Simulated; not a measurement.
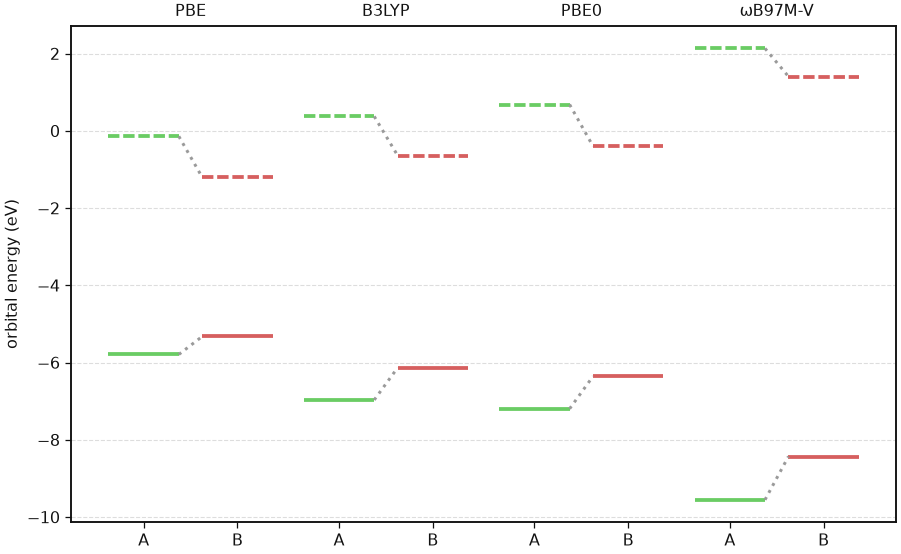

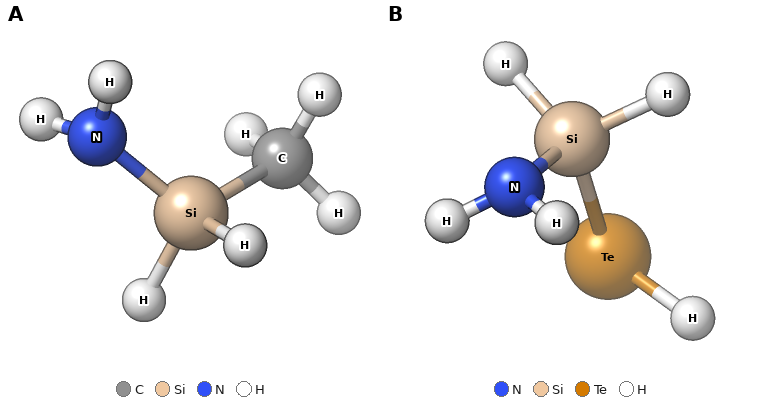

One change: A, CH₇NSi (SMILES C[SiH2]N), becomes B, SiNH₅Te (SMILES N[SiH2][TeH]). CH₃ on Si is replaced by TeH. HOMO (solid) and LUMO (dashed) computed in def2-TZVPP at PBE0-D4/def2-TZVP geometries, both minima by their frequencies, gas phase. Empty levels above zero depend strongly on the basis.

What does the change do to HOMO and LUMO?

PBE: the HOMO rises by 0.47 eV, the LUMO falls by 1.06 eV, and the separation goes from 5.65 to 4.12 eV. B3LYP: the HOMO rises by 0.84 eV, the LUMO falls by 1.02 eV, and the separation goes from 7.34 to 5.49 eV. PBE0: the HOMO rises by 0.84 eV, the LUMO falls by 1.08 eV, and the separation goes from 7.88 to 5.96 eV. ωB97M-V: the HOMO rises by 1.12 eV, the LUMO falls by 0.73 eV, and the separation goes from 11.69 to 9.84 eV.

Do the functionals agree on the effect?

They agree on the direction for both levels; the HOMO shift lies between 0.47 and 1.12 eV and the LUMO shift between −1.08 and −0.73 eV, while the separations themselves differ by up to 6.0 eV between functionals.

Note: core potentials past krypton; spin-orbit coupling is left out, and with Te it can shift these values.
